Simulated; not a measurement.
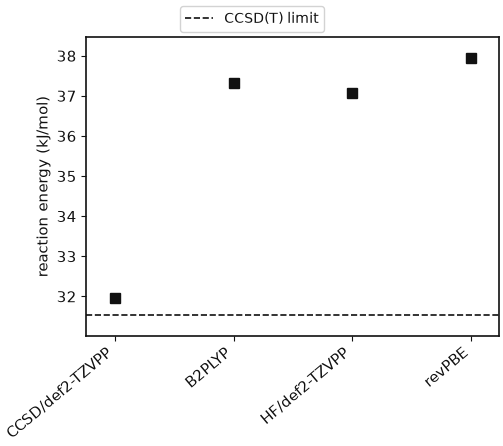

Electronic reaction energy of SnH₄O₂ ([OH][SnH2][OH]) + NH₃ (N) → SnNH₅O ([NH2][SnH2][OH]) + H₂O (O) (SMILES in brackets) at several levels (functionals in def2-TZVPP unless a basis is named), isolated molecules at PBE0-D4 triple-zeta geometries, minima by their frequencies, no zero-point or thermal terms. The line is frozen-core CCSD(T) at the basis limit (MP2 extrapolated from triple and quadruple zeta, plus CCSD(T) less MP2 in a smaller set). B2PLYP holds a correlation term that converges slowly with the basis, so part of the distance to the limit is basis error. No dispersion term is added to B2PLYP. The distance of CCSD/def2-TZVPP to the limit includes basis error. Core potentials past Kr.

Q: What do zero-point energy and temperature add?

A: Zero-point change −3.8 kJ/mol; at 298.15 K and 1 bar the CCSD(T) limit plus thermal terms gives an enthalpy of reaction of 29.3 and a free energy of 23.5 kJ/mol (harmonic PBE0-D4 modes, ideal gas).

Q: What range do the values span, the line included?

A: From 31.5 kJ/mol (CCSD(T) limit) to 37.9 kJ/mol (revPBE).

Note: outer-core shells are correlated without core-valence functions, which makes the correlated values less sure; spin-orbit coupling is left out, and with Sn it can shift these values.
